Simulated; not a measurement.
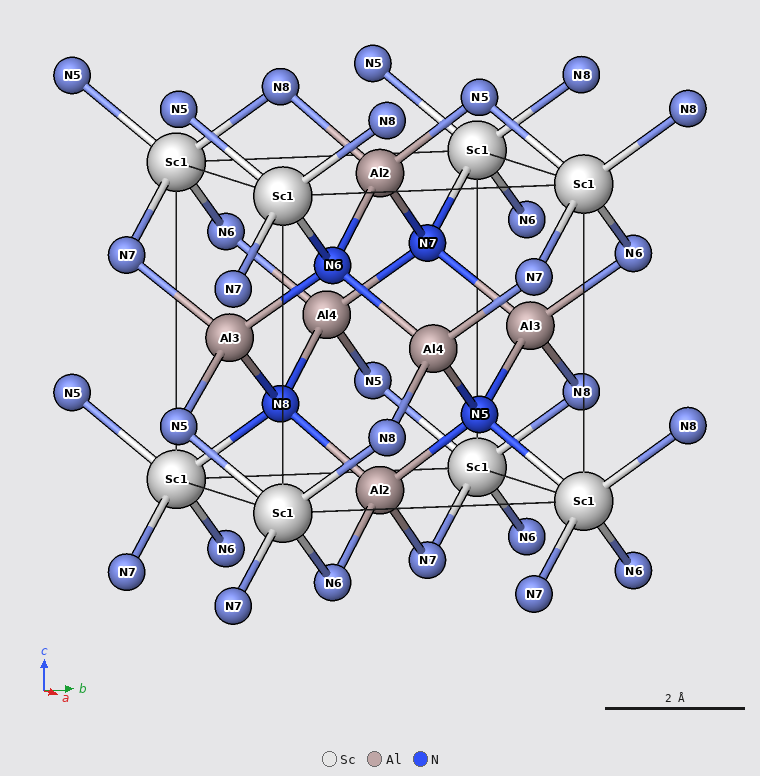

**Figure 1.** The input geometry (ball-and-stick view of the cell of the calculation, seen slightly off an axis; neighbours outside the cell are drawn fainter; atoms are numbered from 1 in the order of the input). Near neighbours in the crystal (not all of them lie inside the picture): Sc has 4 N at 2.05 Å; Al has 4 N at 1.99 Å; N has 3 Al at 1.99 Å and 1 Sc at 2.05 Å.

Run report: ScAl3N4, single-point calculation

ScAl3N4 (P-43m, 8 atoms in the cell), computed with DFT PBEsol, scalar-relativistic, plane waves, PAW, no spin polarisation.

Figures and captions count atoms from 1; the log counts them from 0 in places.

Input:
```yaml
crystal:
  lattice:
    - [4.6212242771, 0.0, 0.0]
    - [0.0, 4.6212242771, 0.0]
    - [0.0, 0.0, 4.6212242771]
  atoms:
    - { symbol: Sc, position: [0.0, 0.0, 0.0] }
    - { symbol: Al, position: [0.5, 0.5, 0.0] }
    - { symbol: Al, position: [0.5, 0.0, 0.5] }
    - { symbol: Al, position: [0.0, 0.5, 0.5] }
    - { symbol: "N", position: [0.74416343, 0.74416343, 0.25583657] }
    - { symbol: "N", position: [0.74416343, 0.25583657, 0.74416343] }
    - { symbol: "N", position: [0.25583657, 0.74416343, 0.74416343] }
    - { symbol: "N", position: [0.25583657, 0.25583657, 0.25583657] }
basis:
  ecutwfc: 420
kpoints:
  mp_grid: { grid: [4, 4, 4] }
hamiltonian:
  xc: pbesol
scf:
  occupations: { method: gaussian, width: 0.1 }
output:
  forces: true
  stress: true
  eigenvalues: true
```

Run on 2 threads of Intel Xeon @ 2.50GHz (Skylake/Cascade Lake), 32 GiB of memory available, shared host.

Launched with:
```bash
dft run input.yaml --threads 2 --pin off --max-ram 6144MiB --backend cpu --events-out ev --progress --plain --runs-dir out
```

Output:
```
Engine: dft, x86_64-unknown-linux-gnu
Pseudopotentials: kind: paw
Pseudopotential: Sc, paw, valence charge 11, recommended cutoff 420 eV (normal), Sc.paw
Pseudopotential: Al, paw, valence charge 3, recommended cutoff 420 eV (normal), Al.paw
Pseudopotential: N, paw, valence charge 5, recommended cutoff 420 eV (normal), N.paw
Functional definition: PBEsol
  exchange = pbesol_x
  correlation = pbesol_c
Crystal: 8 atoms, lattice volume = 98.690 Å³
Basis set: ecut = 420 eV, 1935 PW (Γ), exchange–correlation on 64×64×64 points (8 copies of the dense FFT grid, shifted against one another)
Bands: 28, of which v1, the nominal top of the filled ones, is band 20 counted from 1 (19 counted from 0)
Symmetry: 24 space group operations
Space group: P-43m (ITA 215), of the structure as read, at distance tolerance 4.6e-5 Å
k-points: 10 of 64 (time reversal used)
Non-local potential: Sc, projectors of the file, l = 0: 3, l = 1: 2, l = 2: 3, l = 3: 1
Non-local potential: Al, projectors of the file, l = 0: 2, l = 1: 2, l = 2: 1
Non-local potential: N, projectors of the file, l = 0: 2, l = 1: 2, l = 2: 1
PAW form: soft (Blöchl's): semilocal exchange-correlation on the pseudo side does not see the compensation charge
PAW frozen core: Sc, regenerated for the run's functional, and the local potential with it (the file was generated under x = pbe(κ = 0.804, μ = 0.2195149727645171), c = pbe(β = 0.06672455060314922))
PAW frozen core: Al, regenerated for the run's functional, and the local potential with it (the file was generated under x = pbe(κ = 0.804, μ = 0.2195149727645171), c = pbe(β = 0.06672455060314922))
PAW frozen core: N, regenerated for the run's functional, and the local potential with it (the file was generated under x = pbe(κ = 0.804, μ = 0.2195149727645171), c = pbe(β = 0.06672455060314922))
PAW one-centre angular grid: Sc, 590 points (default); XC on 64 Gauss nodes
PAW one-centre angular grid: Al, 110 points (default); XC on 64 Gauss nodes
PAW one-centre angular grid: N, 110 points (default); XC on 64 Gauss nodes
Initial density: superposition of atomic densities (neutral atoms: chi_scale 0, normalization atom), corrected by the library's trained network
Initial wavefunctions: pseudopotential atomic-orbital guess
Functional: x = pbesol(κ = 0.804, μ = 0.12345679012345678), c = pbesol(β = 0.046)
SCF iter   1: F=—  HF=-5209.952019 eV  |F-HF|=—  |Δ(HF+E_count)|=         —  Δρ=1.02e-2  dr2=1.12e-1  ethr=1.77e-3  ⟨swp⟩=6.8  Hψ=1417  notcnv=0
preconditioner: auto → Resta (q_TF=auto, 2.347 Å⁻¹)  ε∞=5.2  [insulator: Δε(μ)=3.040 eV  Ē_g=10.294 eV  σ=0.100 eV  W_gap=1.00  n_scr=18 (ndim 8)  ℏωp=21.1 eV  f_vac=0.000  D(μ)=0.00/eV (n_scr^D=0)  ε∞_Penn≈5.2]
SCF iter   2: F=—  HF=-5209.922872 eV  |F-HF|=—  |Δ(HF+E_count)|=   2.91e-2  Δρ=2.21e-3  dr2=5.07e-3  ethr=2.80e-4  ⟨swp⟩=2.1  Hψ=499  notcnv=0  defer=5
SCF iter   3: F=—  HF=-5209.921895 eV  |F-HF|=—  |Δ(HF+E_count)|=   9.77e-4  Δρ=9.95e-4  dr2=1.06e-3  ethr=1.27e-5  ⟨swp⟩=2.4  Hψ=378  notcnv=0  defer=4
automatic band count: iteration 3 solves 27 bands in place of 28: the levels show a gap, and the empty bands left out lie too high to hold charge; the band table lists the bands solved (type scf.n_extra_bands for more)
SCF iter   4: F=—  HF=-5209.921767 eV  |F-HF|=—  |Δ(HF+E_count)|=   1.28e-4  Δρ=3.49e-4  dr2=1.31e-4  ethr=2.66e-6  ⟨swp⟩=2.0  Hψ=386  notcnv=0  defer=4
SCF iter   5: F=—  HF=-5209.921767 eV  |F-HF|=—  |Δ(HF+E_count)|=   7.28e-7  Δρ=5.51e-5  dr2=3.88e-6  ethr=3.27e-7  ⟨swp⟩=1.3  Hψ=295  notcnv=0  defer=4
SCF iter   6: F=—  HF=-5209.921781 eV  |F-HF|=—  |Δ(HF+E_count)|=   1.46e-5  Δρ=9.84e-6  dr2=7.95e-8  ethr=2.50e-10  ⟨swp⟩=7.6  Hψ=1320  notcnv=0
SCF iter   7: F=-5209.921781 eV  HF=-5209.921781 eV  |F-HF|=3.27e-10  |Δ(HF+E_count)|=   1.29e-8  Δρ=1.04e-6  dr2=7.77e-10  ethr=1.99e-10  ⟨swp⟩=2.1  Hψ=862  notcnv=0
SCF 1 converged in 7 iterations: F = -5209.921781 eV  dr2 = 7.77e-10
  greatest PAW one-centre occupation: 0.998 electrons in one spin orbital (limit 2), on the Sc atom at site 0 (counted from 0), in its partial waves of l = 0
```

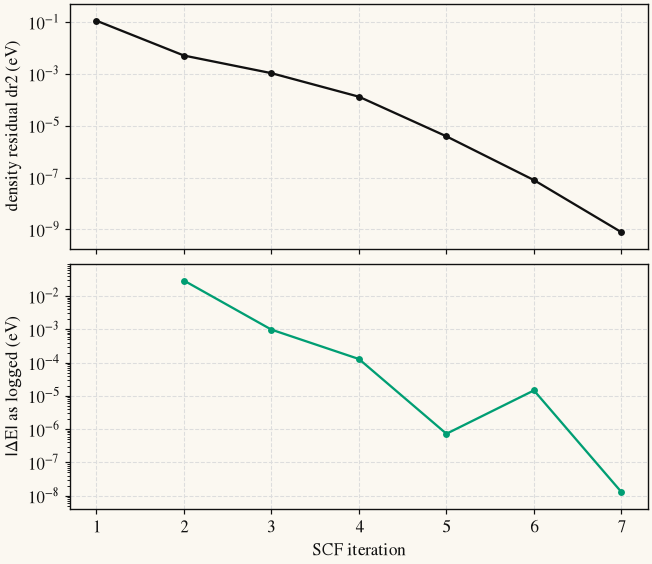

**Figure 2.** Convergence of the self-consistent field: density residual dr2 and size of the energy change against the SCF iteration. The residual falls at every step.

```
SCF converged after 7 iterations
Free energy (F): -5209.921781 eV
Harris-Foulkes:  -5209.921781 eV  (|F-HF|=3.27e-10)
Internal energy: -5209.921781 eV  (E = F + TS)
E sigma→0 (E₀):  -5209.921781 eV
Fermi energy:    7.883271 eV
--- Per-component energies (eV) ---
  E_band       = -131.847032
  E_kinetic    = 855.857116
  E_local      = -1935.079350  (includes V_loc(G=0)·N_el)
  E_nonlocal   = 291.892562
  E_hartree    = 690.150338
  E_xc         = -461.870581
  E_vxc        = -523.192008  (∫ρ·V_xc dr)
  E_paw        = -2784.769923  (= ΣΔE_a)
  E_vpaw       = -201.626407  (= ΣTr[D̂ρ^β])
  E_aug_tail   = 0.000383  (compensation charges beyond the density's cutoff)
  E_ewald      = -1866.401163
  E_core_change = 0.298837  (= ΣΔE_core)
  E_smearing   = -0.000000  (= −TS)
  E_closure    = 0.000000  (closes the sum)
  Σ components = -5209.921781   (vs F -5209.921781, Δ=0.00e0)
--- Forces (eV/Å), atoms counted from 1 ---
  atom   1  Sc     0.00000000    -0.00000000    -0.00000000
  atom   2  Al    -0.00000000    -0.00000000     0.00000000
  atom   3  Al    -0.00000000     0.00000000    -0.00000000
  atom   4  Al    -0.00000000    -0.00000000     0.00000000
  atom   5  N     -0.62175036    -0.62175036     0.62175036
  atom   6  N     -0.62175036     0.62175036    -0.62175036
  atom   7  N      0.62175036    -0.62175036    -0.62175036
  atom   8  N      0.62175036     0.62175036     0.62175036
  max |Σ_I F_I| component: 1.11e-16 eV/Å
--- Stress (GPa, compression-positive) ---
      -11.806408      -0.000000       0.000000
        0.000000     -11.806408      -0.000000
        0.000000      -0.000000     -11.806408
  P = ⅓ Tr σ = -11.8064 GPa (-118.064 kbar)
--- Band table (eV; the first three rows and the last of 10) ---
  k-point 0: bands = ["-39.9042", "-18.8056", "-18.8056", "-18.8056", "-7.3094", "-5.2431", "-5.2431", "-5.2431", "1.6834", "1.6834", "3.8408", "4.6976", "4.6976", "4.6976", "5.5172", "5.5172", "5.5172", "5.9443", "5.9443", "5.9443", "9.4423", "9.6108", "9.6108", "9.6108", "11.2020", "11.2020", "14.9292"]
  k-point 1: bands = ["-39.9041", "-18.8112", "-18.8049", "-18.8049", "-7.0570", "-5.5990", "-5.2398", "-5.2398", "1.9877", "2.1035", "3.8413", "4.0757", "4.4683", "4.4683", "4.8556", "5.3597", "5.3597", "5.6037", "6.1023", "6.1023", "10.0002", "10.2501", "10.2501", "10.7278", "11.4703", "11.7318", "14.2537"]
  k-point 2: bands = ["-39.9040", "-18.8168", "-18.8042", "-18.8042", "-6.5073", "-6.2472", "-5.2365", "-5.2365", "2.6378", "3.0875", "3.1523", "3.2782", "4.1664", "4.3155", "4.3155", "5.1233", "5.1233", "5.4314", "6.3185", "6.3185", "10.8334", "10.8697", "10.8697", "11.6236", "12.2095", "12.2660", "13.1988"]
  k-point 9: bands = ["-39.9036", "-18.8127", "-18.8127", "-18.8127", "-5.7866", "-5.7866", "-5.7866", "-5.6390", "1.4430", "1.4430", "1.4430", "2.9379", "5.6203", "5.6203", "5.8585", "5.8585", "5.8585", "6.0626", "6.0626", "6.0626", "11.7118", "11.7118", "12.0315", "12.0315", "12.0315", "13.4377", "13.4377"]
```

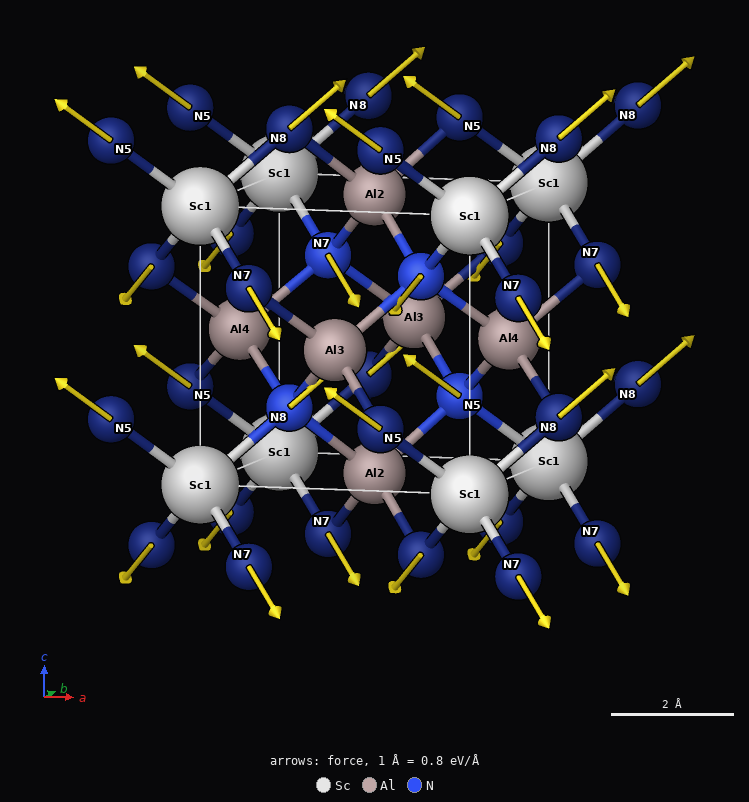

**Figure 3.** Forces on the atoms as yellow arrows (ball-and-stick view of the cell of the calculation, seen slightly off an axis; neighbours outside the cell are drawn fainter; atoms are numbered from 1 in the order of the input). The largest act on all 4 N atoms (1.08 eV/Å). The geometry is not a stationary point of this energy.

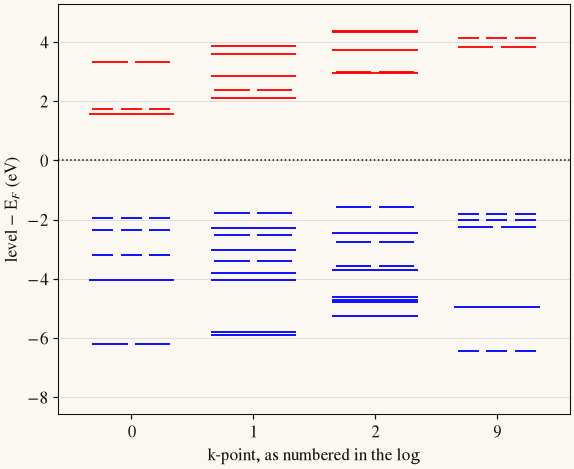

**Figure 4.** Kohn–Sham levels near the Fermi level (dotted) at the few k-points that the log prints; levels within 0.02 eV of each other stand side by side. Among these points the highest filled and lowest empty levels are 3.12 eV apart, which is the gap on the mesh.

Key numbers:

- outcome: converged
- space group (tolerance 0.01 Å): P-43m (215)
- electrons treated: 40
- free energy: −5209.9218 eV
- Fermi energy: 7.883 eV
- gap on the k-point mesh: 3.12 eV
- pressure: −11.81 GPa
- largest force (length of the vector): 1.077 eV/Å
- wall time: 1.8 s (CPU time 3.3 s)
- peak memory: 0.38 GiB

The cell is under a tension of 11.8 GPa at this level, so it is not at its equilibrium volume.
